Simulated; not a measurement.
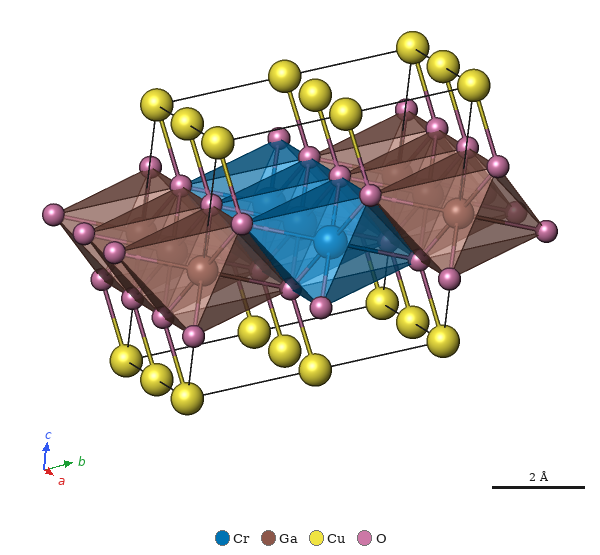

The input geometry (polyhedral view of the cell of the calculation, seen slightly off an axis; polyhedra are completed across the faces of the cell). An atom can appear more than once, as a periodic image.

**Run report: CrGaCu2O4, geometry relaxation (part 1 of 3)**

System: CrGaCu2O4 (16 atoms in the cell).
Method: DFT PBE+U, scalar-relativistic, plane waves, PAW, Ueff = 3.7 eV on Cr d; Ueff = 4 eV on Cu d, spin-polarised.

The structure was built on a prototype by a generator; it need not be a known phase. Figures and captions count atoms from 1; the log counts them from 0 in places.

## The input
```yaml
crystal:
  lattice:
    - [3.0270716784, -5.2430419393, -2.4e-09]
    - [6.0581989374, 0.0023414964, -0.0004800003]
    - [3.0279714063, -1.7471611891, 5.7736364743]
  atoms:
    - { symbol: Cr, position: [0.0, 0.5, 0.5], spin: 2.78 }
    - { symbol: Cr, position: [0.5, 0.5, 0.5], spin: 2.78 }
    - { symbol: Ga, position: [0.0, 0.0, 0.5] }
    - { symbol: Ga, position: [0.5, 0.0, 0.5] }
    - { symbol: Cu, position: [0.5, 0.0, 0.0] }
    - { symbol: Cu, position: [0.0, 0.0, 0.0] }
    - { symbol: Cu, position: [0.5, 0.5, 0.0] }
    - { symbol: Cu, position: [0.0, 0.5, 0.0] }
    - { symbol: O, position: [0.6089767655, 0.1075157065, 0.6745307626] }
    - { symbol: O, position: [0.1089767655, 0.1075157065, 0.6745307626] }
    - { symbol: O, position: [0.6080759074, 0.6098647981, 0.6739833872] }
    - { symbol: O, position: [0.1080759074, 0.6098647981, 0.6739833872] }
    - { symbol: O, position: [0.3910232345, 0.8924842935, 0.3254692374] }
    - { symbol: O, position: [0.8910232345, 0.8924842935, 0.3254692374] }
    - { symbol: O, position: [0.3919240926, 0.3901352019, 0.3260166128] }
    - { symbol: O, position: [0.8919240926, 0.3901352019, 0.3260166128] }
basis:
  ecutwfc: 420
kpoints:
  mp_grid: { grid: [6, 6, 6] }
hamiltonian:
  xc: pbe
  hubbard:
    sites:
      - { species: Cr, l: d, u_eff: 3.7 }
      - { species: Cu, l: d, u_eff: 4.0 }
scf:
  occupations: { method: gaussian, width: 0.02 }
output:
  forces: true
  stress: true
  eigenvalues: true
  populations: true
  write_density: true
  write_potential: true
  elf: true
  volumetric_format: npy
magnetization:
  spin_polarized: true
relax:
  adjacent_minimum: "off"
  f_tol: 0.005
  max_steps: 80
  cell: { stress_tol: 0.05 }
```

Hardware: 8 threads of Intel Xeon @ 2.90GHz (Ice Lake), 192 GiB of memory available, shared host.

Launched with:
```bash
dft run input.yaml --threads 8 --pin off --max-ram 22528MiB --backend cpu --events-out ev --progress --plain --runs-dir out
```

## The program's output
```
Cr: projections on atomic orbitals take those of the free atom [Ne] 3s2 3p6 3d5 4s1, of charge +0.00 (hamiltonian.pseudopotentials.projection_atoms); the dataset's partial waves leave at most 7.0e-7 of an orbital's norm unspanned inside its sphere
Ga: projections on atomic orbitals take those of the free atom [Ar] 3d10 4s2 4p1, of charge +0.00 (hamiltonian.pseudopotentials.projection_atoms); the dataset's partial waves leave at most 1.1e-6 of an orbital's norm unspanned inside its sphere
Cu: projections on atomic orbitals take those of the free atom [Ne] 3s2 3p6 3d10 4s1, of charge +0.00 (hamiltonian.pseudopotentials.projection_atoms); the dataset's partial waves leave at most 2.0e-6 of an orbital's norm unspanned inside its sphere
O: projections on atomic orbitals take those of the free atom [He] 2s2 2p4, of charge +0.00 (hamiltonian.pseudopotentials.projection_atoms); the dataset's partial waves leave at most 1.9e-8 of an orbital's norm unspanned inside its sphere
Engine: dft, x86_64-unknown-linux-gnu
Pseudopotentials: kind: paw
Pseudopotential: Cr, paw, valence charge 14, recommended cutoff 420 eV (normal), Cr.paw
Pseudopotential: Ga, paw, valence charge 13, recommended cutoff 420 eV (normal), Ga.paw
Pseudopotential: Cu, paw, valence charge 19, recommended cutoff 420 eV (normal), Cu.paw
Pseudopotential: O, paw, valence charge 6, recommended cutoff 420 eV (normal), O.paw
Functional definition: PBE
  parameter kappa = 0.804
  parameter beta = 0.06672455060314922
  exchange = pbe_x(kappa = kappa, mu = beta*pi^2/3)
  correlation = pbe_c(beta = beta)
Crystal: 16 atoms, lattice volume = 183.436 Å³
Basis set: ecut = 420 eV, 3607 PW (Γ), exchange–correlation on 90×90×96 points (8 copies of the dense FFT grid, shifted against one another)
Bands: 111, of which v1, the nominal top of the filled ones, is band 89 counted from 1 (88 counted from 0)
Symmetry: 8 space group operations
Space group: P2/m (ITA 10), of the structure as read, at distance tolerance 5.7e-5 Å
Magnetic group: BNS 10.42 (UNI 49), of the structure as read, at distance tolerance 5.7e-5 Å
k-points: 68 of 216
Non-local potential: Cr, projectors of the file, l = 0: 3, l = 1: 2, l = 2: 3, l = 3: 1
Non-local potential: Ga, projectors of the file, l = 0: 2, l = 1: 2, l = 2: 3, l = 3: 1
Non-local potential: Cu, projectors of the file, l = 0: 3, l = 1: 2, l = 2: 3, l = 3: 1
Non-local potential: O, projectors of the file, l = 0: 2, l = 1: 2, l = 2: 1
PAW form: soft (Blöchl's): semilocal exchange-correlation on the pseudo side does not see the compensation charge
PAW one-centre angular grid: Cr, 590 points (default); XC on 64 Gauss nodes
PAW one-centre angular grid: Ga, 590 points (default); XC on 64 Gauss nodes
PAW one-centre angular grid: Cu, 590 points (default); XC on 64 Gauss nodes
PAW one-centre angular grid: O, 110 points (default); XC on 64 Gauss nodes
Initial density: superposition of atomic densities (chi_scale 0.1, normalization cell, long waves kept (reshape's long-wave potential 0.39 eV rms))
Starting moments: Σ|m| = 5.56 μB on 2 of 16 sites
Initial wavefunctions: pseudopotential atomic-orbital guess
Functional: x = pbe(κ = 0.804, μ = 0.2195149727645171), c = pbe(β = 0.06672455060314922)
SCF iter   1: F=—  HF=-45356.291116 eV  |F-HF|=—  |Δ(HF+E_count)|=         —  Δρ=5.31e-2 (↑4.89e-2 ↓5.31e-2)  dr2=1.03e1  dr2_m=1.50e0  M=6.000 μB ∫|m|=6.955 μB  β_m=1.00  ethr=3.10e-3  ⟨swp⟩=5.1  Hψ=45408  notcnv=0  defer=648
preconditioner: auto → Resta (q_TF=auto, 2.715 Å⁻¹)  ε∞=6.6  [insulator: Δε(μ)=0.363 eV  Ē_g=13.250 eV  σ=0.020 eV  W_gap=1.00  n_scr=58 (ndim 8)  ℏωp=31.3 eV  f_vac=0.000  D(μ)=0.00/eV (n_scr^D=0)  ε∞_Penn≈6.6]
spin=Collinear: Resta preconditioning applied to the charge; magnetization (m = ρ↑ − ρ↓) channel mixes plain (no charge-response kernel on spin).
SCF iter   2: F=—  HF=-45356.300531 eV  |F-HF|=—  |Δ(HF+E_count)|=   9.41e-3  Δρ=2.34e-2 (↑2.34e-2 ↓2.32e-2)  dr2=2.80e0  dr2_m=1.70e-2  M=6.000 μB ∫|m|=7.044 μB  β_m=1.00  ethr=3.10e-3  ⟨swp⟩=2.0  Hψ=23264  notcnv=0  defer=1773
SCF iter   3: F=—  HF=-45356.772716 eV  |F-HF|=—  |Δ(HF+E_count)|=   4.72e-1  Δρ=1.38e-2 (↑1.38e-2 ↓1.34e-2)  dr2=1.06e0  dr2_m=1.70e-3  M=6.000 μB ∫|m|=7.000 μB  β_m=1.00  ethr=1.57e-3  ⟨swp⟩=2.0  Hψ=18303  notcnv=0  defer=1777
SCF iter   4: F=—  HF=-45357.128212 eV  |F-HF|=—  |Δ(HF+E_count)|=   3.55e-1  Δρ=6.41e-3 (↑6.41e-3 ↓5.67e-3)  dr2=1.58e-1  dr2_m=1.28e-3  M=6.000 μB ∫|m|=6.995 μB  β_m=1.00  ethr=5.94e-4  ⟨swp⟩=2.8  Hψ=22132  notcnv=0  defer=1785
SCF iter   5: F=—  HF=-45357.357097 eV  |F-HF|=—  |Δ(HF+E_count)|=   2.29e-1  Δρ=3.58e-3 (↑3.58e-3 ↓2.72e-3)  dr2=5.65e-2  dr2_m=2.49e-3  M=6.000 μB ∫|m|=6.896 μB  β_m=0.30  ethr=8.88e-5  ⟨swp⟩=2.5  Hψ=26942  notcnv=0  defer=1814
SCF iter   6: F=—  HF=-45357.476922 eV  |F-HF|=—  |Δ(HF+E_count)|=   1.20e-1  Δρ=3.06e-3 (↑3.06e-3 ↓2.30e-3)  dr2=3.59e-2  dr2_m=2.38e-3  M=6.000 μB ∫|m|=6.853 μB  β_m=0.30  ethr=3.18e-5  ⟨swp⟩=2.4  Hψ=17731  notcnv=0  defer=1814
SCF iter   7: F=—  HF=-45357.536249 eV  |F-HF|=—  |Δ(HF+E_count)|=   5.93e-2  Δρ=2.90e-3 (↑2.54e-3 ↓2.90e-3)  dr2=3.46e-2  dr2_m=6.88e-4  M=6.000 μB ∫|m|=6.848 μB  β_m=1.00  ethr=2.02e-5  ⟨swp⟩=2.6  Hψ=26669  notcnv=0  defer=1814
SCF iter   8: F=—  HF=-45357.566241 eV  |F-HF|=—  |Δ(HF+E_count)|=   3.00e-2  Δρ=1.40e-3 (↑1.40e-3 ↓1.16e-3)  dr2=4.68e-3  dr2_m=6.37e-4  M=6.000 μB ∫|m|=6.788 μB  β_m=0.30  ethr=1.94e-5  ⟨swp⟩=2.5  Hψ=22116  notcnv=0  defer=1815
SCF iter   9: F=—  HF=-45357.587630 eV  |F-HF|=—  |Δ(HF+E_count)|=   2.14e-2  Δρ=1.43e-3 (↑1.43e-3 ↓6.46e-4)  dr2=4.05e-3  dr2_m=9.18e-4  M=6.000 μB ∫|m|=6.760 μB  β_m=0.30  ethr=2.63e-6  ⟨swp⟩=2.7  Hψ=20931  notcnv=0  defer=1815
SCF iter  10: F=—  HF=-45357.597702 eV  |F-HF|=—  |Δ(HF+E_count)|=   1.01e-2  Δρ=8.55e-4 (↑8.55e-4 ↓5.00e-4)  dr2=5.29e-4  dr2_m=7.25e-4  M=6.000 μB ∫|m|=6.742 μB  β_m=0.30  ethr=2.27e-6  ⟨swp⟩=2.3  Hψ=20257  notcnv=0  defer=1816
SCF iter  11: F=—  HF=-45357.603287 eV  |F-HF|=—  |Δ(HF+E_count)|=   5.59e-3  Δρ=8.39e-4 (↑8.39e-4 ↓4.88e-4)  dr2=4.98e-4  dr2_m=6.96e-4  M=6.000 μB ∫|m|=6.725 μB  β_m=0.30  ethr=2.97e-7  ⟨swp⟩=2.2  Hψ=20195  notcnv=0  defer=1816
SCF iter  12: F=—  HF=-45357.606524 eV  |F-HF|=—  |Δ(HF+E_count)|=   3.24e-3  Δρ=6.47e-4 (↑6.47e-4 ↓5.13e-4)  dr2=1.27e-4  dr2_m=5.52e-4  M=6.000 μB ∫|m|=6.711 μB  β_m=0.30  ethr=2.80e-7  ⟨swp⟩=2.1  Hψ=22269  notcnv=0  defer=1816
SCF iter  13: F=—  HF=-45357.608421 eV  |F-HF|=—  |Δ(HF+E_count)|=   1.90e-3  Δρ=6.63e-4 (↑2.85e-4 ↓6.63e-4)  dr2=3.46e-4  dr2_m=3.55e-4  M=6.000 μB ∫|m|=6.702 μB  β_m=0.30  ethr=7.12e-8  ⟨swp⟩=2.5  Hψ=26307  notcnv=0  defer=1819
Mixer restart at iter 13: flushing history
spin-set hold released at iteration 13 (site moments contracting): the magnetisation degrees of freedom join the quasi-Newton model from the next iteration; the mixer history was flushed
SCF iter  14: F=—  HF=-45357.609375 eV  |F-HF|=—  |Δ(HF+E_count)|=   9.54e-4  Δρ=4.72e-4 (↑4.72e-4 ↓4.56e-4)  dr2=2.06e-5  dr2_m=3.55e-4  M=6.000 μB ∫|m|=6.691 μB  β_m=0.65  ethr=7.12e-8  ⟨swp⟩=2.1  Hψ=24926  notcnv=0  defer=1819
SCF iter  15: F=—  HF=-45357.610741 eV  |F-HF|=—  |Δ(HF+E_count)|=   1.37e-3  Δρ=3.33e-4 (↑2.60e-4 ↓3.33e-4)  dr2=1.94e-5  dr2_m=1.42e-4  M=6.000 μB ∫|m|=6.668 μB  β_m=0.82  ethr=1.15e-8  ⟨swp⟩=2.4  Hψ=26629  notcnv=0  defer=1818
Mixer restart at iter 15: flushing history
SCF iter  16: F=—  HF=-45355.744216 eV  |F-HF|=—  |Δ(HF+E_count)|=         —  Δρ=9.34e-4 (↑9.34e-4 ↓4.48e-4)  dr2=6.47e-4  dr2_m=7.07e-4  M=6.000 μB ∫|m|=6.599 μB  β_m=1.00  ethr=1.09e-8  ⟨swp⟩=3.9  Hψ=37138  notcnv=0  defer=1819
Mixer restart at iter 16: flushing history
SCF iter  17: F=—  HF=-45357.610644 eV  |F-HF|=—  |Δ(HF+E_count)|=    1.87e0  Δρ=7.04e-4 (↑7.04e-4 ↓2.32e-4)  dr2=6.96e-4  dr2_m=2.06e-4  M=6.000 μB ∫|m|=6.618 μB  β_m=0.82  ethr=2.81e-5  ⟨swp⟩=2.5  Hψ=21451  notcnv=0  defer=1822
SCF iter  18: F=—  HF=-45357.611240 eV  |F-HF|=—  |Δ(HF+E_count)|=   5.96e-4  Δρ=5.27e-4 (↑5.07e-4 ↓5.27e-4)  dr2=1.06e-3  dr2_m=3.70e-5  M=6.000 μB ∫|m|=6.628 μB  β_m=0.82  ethr=3.91e-7  ⟨swp⟩=2.0  Hψ=26496  notcnv=0  defer=1822
SCF iter  19: F=—  HF=-45357.611351 eV  |F-HF|=—  |Δ(HF+E_count)|=   1.10e-4  Δρ=5.85e-4 (↑5.85e-4 ↓5.29e-4)  dr2=1.34e-3  dr2_m=2.94e-5  M=6.000 μB ∫|m|=6.633 μB  β_m=0.59  ethr=3.91e-7  ⟨swp⟩=2.0  Hψ=27328  notcnv=0  defer=1821
SCF iter  20: F=—  HF=-45357.611072 eV  |F-HF|=—  |Δ(HF+E_count)|=   2.78e-4  Δρ=1.39e-4 (↑1.39e-4 ↓5.40e-5)  dr2=3.26e-5  dr2_m=1.14e-5  M=6.000 μB ∫|m|=6.636 μB  β_m=0.64  ethr=3.91e-7  ⟨swp⟩=2.0  Hψ=26054  notcnv=0  defer=1817
SCF iter  21: F=—  HF=-45357.611080 eV  |F-HF|=—  |Δ(HF+E_count)|=   7.89e-6  Δρ=6.38e-5 (↑4.52e-5 ↓6.38e-5)  dr2=9.90e-6  dr2_m=1.60e-6  M=6.000 μB ∫|m|=6.640 μB  β_m=0.64  ethr=1.83e-8  ⟨swp⟩=2.0  Hψ=23170  notcnv=0  defer=1817
SCF iter  22: F=—  HF=-45357.611082 eV  |F-HF|=—  |Δ(HF+E_count)|=         —  Δρ=3.65e-5 (↑3.57e-5 ↓3.65e-5)  dr2=4.04e-6  dr2_m=6.75e-7  M=6.000 μB ∫|m|=6.641 μB  β_m=1.00  ethr=5.56e-9  ⟨swp⟩=2.0  Hψ=25064  notcnv=0  defer=1817
Mixer restart at iter 22: flushing history
SCF iter  23: F=—  HF=-45356.011169 eV  |F-HF|=—  |Δ(HF+E_count)|=         —  Δρ=1.57e-2 (↑1.57e-2 ↓7.78e-5)  dr2=5.45e-1  dr2_m=1.04e-1  M=6.000 μB ∫|m|=7.274 μB  ethr=2.81e-5  ⟨swp⟩=2.0  Hψ=20309  notcnv=0  defer=1818
Mixer restart at iter 23: flushing history
SCF iter  24: F=—  HF=-45357.611081 eV  |F-HF|=—  |Δ(HF+E_count)|=         —  Δρ=3.56e-5 (↑3.13e-5 ↓3.56e-5)  dr2=3.90e-6  dr2_m=4.05e-7  M=6.000 μB ∫|m|=6.641 μB  β_m=0.64  ethr=2.27e-9  ⟨swp⟩=3.1  Hψ=38410  notcnv=0  defer=1814
SCF iter  25: F=—  HF=-45357.611082 eV  |F-HF|=—  |Δ(HF+E_count)|=   9.14e-7  Δρ=4.15e-5 (↑4.15e-5 ↓3.98e-5)  dr2=6.52e-6  dr2_m=1.28e-7  M=6.000 μB ∫|m|=6.641 μB  β_m=0.48  ethr=2.19e-9  ⟨swp⟩=2.0  Hψ=29512  notcnv=0  defer=1814
SCF iter  26: F=—  HF=-45357.611080 eV  |F-HF|=—  |Δ(HF+E_count)|=   1.86e-6  Δρ=1.05e-5 (↑1.05e-5 ↓8.71e-6)  dr2=1.58e-7  dr2_m=1.02e-7  M=6.000 μB ∫|m|=6.641 μB  β_m=0.70  ethr=2.19e-9  ⟨swp⟩=2.0  Hψ=25063  notcnv=0  defer=1814
SCF iter  27: F=—  HF=-45357.611080 eV  |F-HF|=—  |Δ(HF+E_count)|=   7.57e-8  Δρ=6.81e-6 (↑4.81e-6 ↓6.81e-6)  dr2=1.25e-7  dr2_m=1.69e-8  M=6.000 μB ∫|m|=6.641 μB  β_m=0.62  ethr=5.62e-11  ⟨swp⟩=13.2  Hψ=98845  notcnv=0
SCF iter  28: F=-45357.611080 eV  HF=-45357.611080 eV  |F-HF|=2.99e-8  |Δ(HF+E_count)|=   1.02e-8  Δρ=2.52e-6 (↑2.52e-6 ↓2.29e-6)  dr2=2.37e-8  dr2_m=1.15e-9  M=6.000 μB ∫|m|=6.641 μB  ethr=5.62e-11  ⟨swp⟩=7.0  Hψ=76986  notcnv=0
SCF 1 converged in 28 iterations: F = -45357.611080 eV  dr2 = 2.37e-8
  greatest PAW one-centre occupation: 1.000 electrons in one spin orbital (limit 2), on the Cu atom at site 7 (counted from 0), in its partial waves of l = 0
relax step   1: F+E_penalty+E_count = -45357.61108008 eV  Δ(F+E_penalty+E_count) = +0.000e0 eV  max|allowed force component| = 1.695e-2 eV/Å  Δτ_max = 0.0000 Å  P = +0.048 GPa  Ω = 183.436 Å³  (28 SCF iters, dr2 threshold 1.00e-7 eV, accepted)
Crystal: 16 atoms, lattice volume = 183.455 Å³
Initial density: handed on by an earlier stage of this run
Starting moments: Σ|m| = 5.56 μB on 2 of 16 sites; this step starts from the density that it was given
Initial wavefunctions: those handed on with the density
iter 1 solved again at ethr=9.76e-10 eV; its pass at ethr=3.10e-3 eV (dr2=1.74e-6 eV) is discarded
```

Run time: the PBE+U cell relaxation behind this (16 atoms in its input) needed 3.2 min on 8 threads of Intel Xeon Platinum 8375C (Ice Lake). The machine was shared, and the program was a development build.
